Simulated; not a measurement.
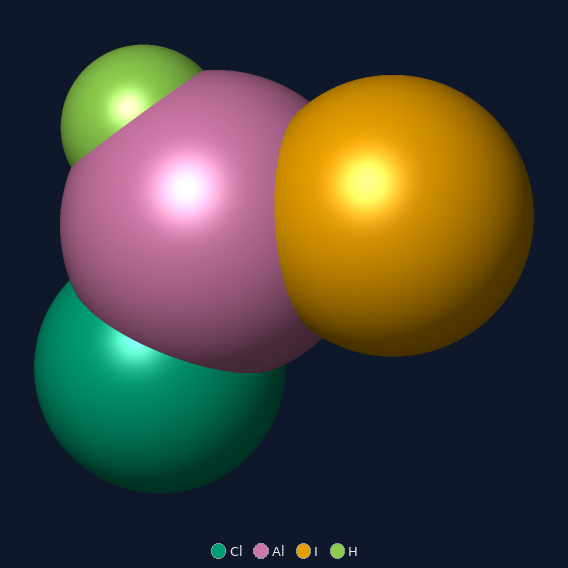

Computed geometry: PBE-D4/def2-SVP optimisation. No frequency run is at hand to confirm it as a minimum.

Draw it as a skeletal formula.

SMILES: [Cl][AlH][I]

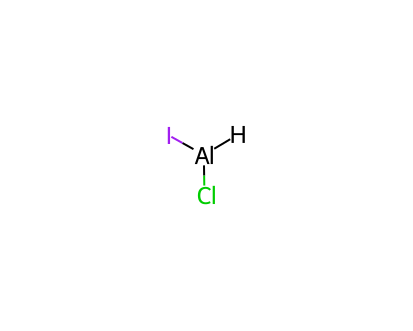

Timing: the calculation behind this (4 atoms in its input) needed 2 s of wall time on 2 threads (processor not recorded). The program was a development build.
